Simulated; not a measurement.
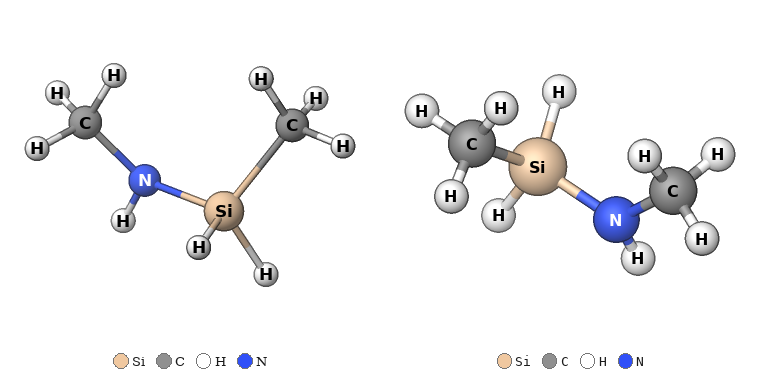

Both panels show the same species.

Computed geometry: PBE0-D4/def2-TZVP optimisation.

Describe the molecule.

The molecule is C₂H₉NSi. The point group is C1. Coordination, clear cases only: 1 Si tetrahedral; 2 C tetrahedral.

The parts below concern this one geometry. Atoms keep their numbers from picture to picture.

### Shape

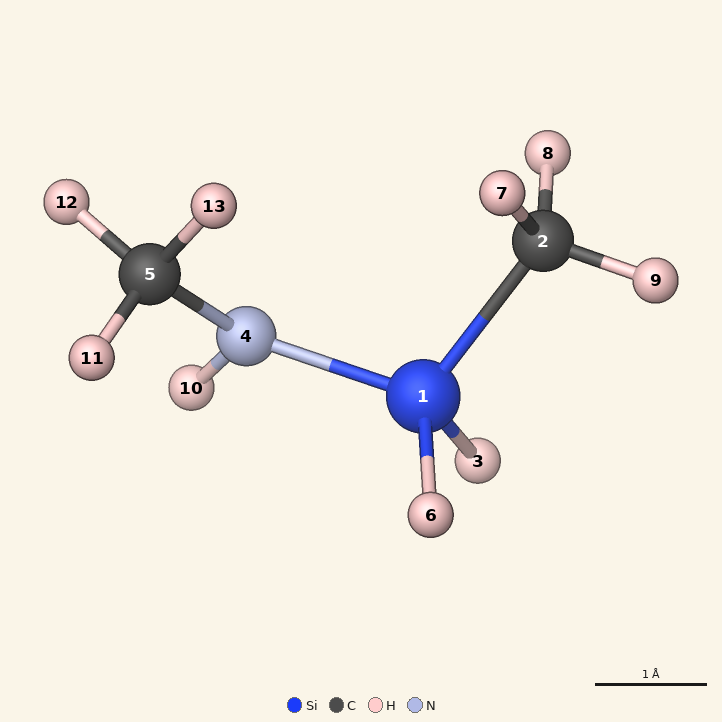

Numbered structure.

What are the angles C2–Si1–H3, C2–Si1–N4, C2–Si1–H6, H3–Si1–N4, N4–Si1–H6, Si1–C2–H7, Si1–C2–H8, Si1–C2–H9, Si1–N4–C5, Si1–N4–H10, C5–N4–H10, N4–C5–H11, N4–C5–H12, N4–C5–H13?

```json
{"angle": "C2–Si1–H3", "degrees": "111.5"}
{"angle": "C2–Si1–N4", "degrees": "111.0"}
{"angle": "C2–Si1–H6", "degrees": "107.3"}
{"angle": "H3–Si1–N4", "degrees": "105.7"}
{"angle": "N4–Si1–H6", "degrees": "113.5"}
{"angle": "Si1–C2–H7", "degrees": "111.4"}
{"angle": "Si1–C2–H8", "degrees": "111.0"}
{"angle": "Si1–C2–H9", "degrees": "110.2"}
{"angle": "Si1–N4–C5", "degrees": "123.6"}
{"angle": "Si1–N4–H10", "degrees": "116.7"}
{"angle": "C5–N4–H10", "degrees": "113.3"}
{"angle": "N4–C5–H11", "degrees": "113.8"}
{"angle": "N4–C5–H12", "degrees": "111.0"}
{"angle": "N4–C5–H13", "degrees": "109.8"}
```

### Electronic properties

Method: RKS PBE0-D4/def2-TZVP.

Predict the main results.

- dipole moment: 0.91 D
- dispersion correction: −19.2 kJ/mol

### Charges

The questions are on Mulliken charges. Properties computed with RKS PBE0-D4/def2-TZVP.

List the Mulliken charges.

```json
{"atom": "Si1", "value (e)": "0.32"}
{"atom": "C2", "value (e)": "−0.49"}
{"atom": "H3", "value (e)": "−0.05"}
{"atom": "N4", "value (e)": "−0.43"}
{"atom": "C5", "value (e)": "−0.28"}
{"atom": "H6", "value (e)": "−0.06"}
{"atom": "H7", "value (e)": "0.13"}
{"atom": "H8", "value (e)": "0.14"}
{"atom": "H9", "value (e)": "0.14"}
{"atom": "H10", "value (e)": "0.21"}
{"atom": "H11", "value (e)": "0.12"}
{"atom": "H12", "value (e)": "0.13"}
{"atom": "H13", "value (e)": "0.12"}
```

### Thermal motion

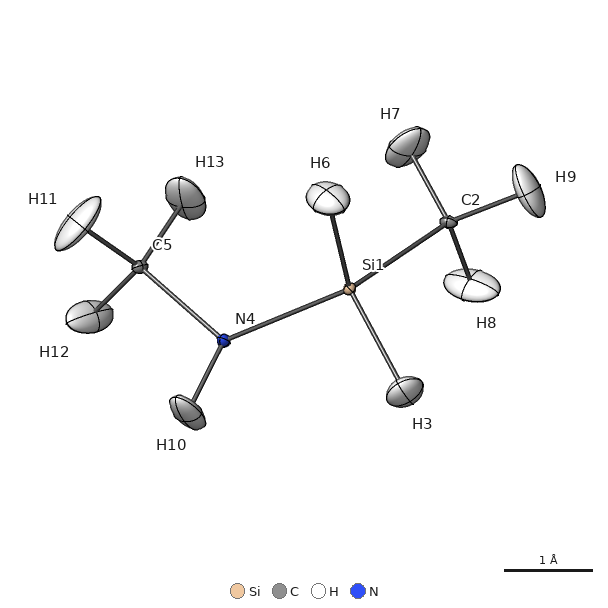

Displacement ellipsoids at the 50 % level, from the internal vibrations of the free molecule (harmonic, no overall translation or rotation; no half-axis is drawn under 0.075 Å). Vibrations computed with RKS PBE0-D4/def2-TZVP. Temperature: 0 K (zero-point motion alone).

**Which atom moves most?**

H13, with U_eq = 0.0311 Å².

**Does H8 move more along its bond or across it?**

Across it: the root-mean-square amplitude is 0.076 Å along the bond and up to 0.235 Å across, since bending and torsion are softer than stretching.

List U_eq and the three principal root-mean-square amplitudes for each kind of atom.

| atom | U_eq (Å²) | rms amplitudes (Å) |
| --- | --- | --- |
| Si1 | 0.00069 | 0.021, 0.024, 0.033 |
| C2 | 0.0022 | 0.030, 0.037, 0.067 |
| H3 | 0.0187 | 0.091, 0.147, 0.162 |
| N4 | 0.0022 | 0.030, 0.043, 0.062 |
| C5 | 0.0023 | 0.028, 0.046, 0.065 |
| H6 | 0.0207 | 0.089, 0.144, 0.182 |
| H7 | 0.0266 | 0.085, 0.158, 0.218 |
| H8 | 0.0273 | 0.076, 0.144, 0.235 |
| H9 | 0.0251 | 0.091, 0.147, 0.213 |
| H10 | 0.0228 | 0.077, 0.116, 0.221 |
| H11 | 0.0308 | 0.084, 0.149, 0.251 |
| H12 | 0.0267 | 0.084, 0.125, 0.239 |
| H13 | 0.0311 | 0.082, 0.149, 0.253 |

### Vibrations

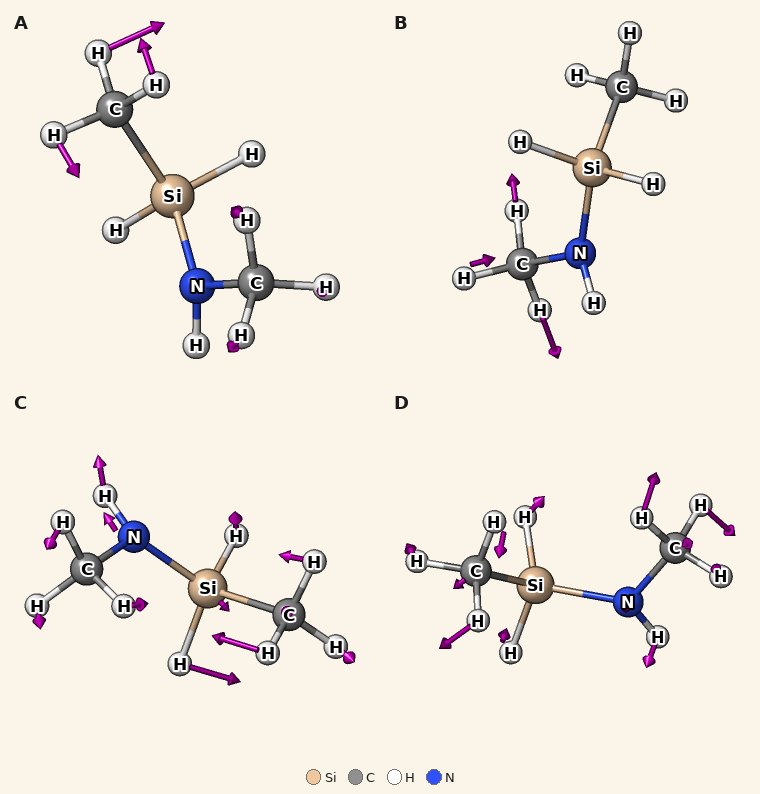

4 normal modes of one molecule or complex, as arrows. Harmonic vibrations computed with RKS PBE0-D4/def2-TZVP at a stationary point of the same level.

**Match the panels to the wavenumbers 77 cm⁻¹, 797 cm⁻¹, 1445 cm⁻¹, 3068 cm⁻¹.**

A: 1445 cm⁻¹, H–C–H bending
B: 3068 cm⁻¹, out-of-phase stretching of 3 C–H bonds
C: 797 cm⁻¹
D: 77 cm⁻¹, a torsion or out-of-plane motion in which bond lengths and bond angles hardly change

Mulliken values depend strongly on the basis set and can even reverse the polarity of a bond.

Wall time of the runs with 13 atoms in the input: PBE0-D4/def2-TZVP, 49 s; PBE0-D4/def2-TZVP vibrational analysis, 2.3 min. They ran on 4 threads (processor not recorded). Each time covers all that its run computed. The program was a development build.
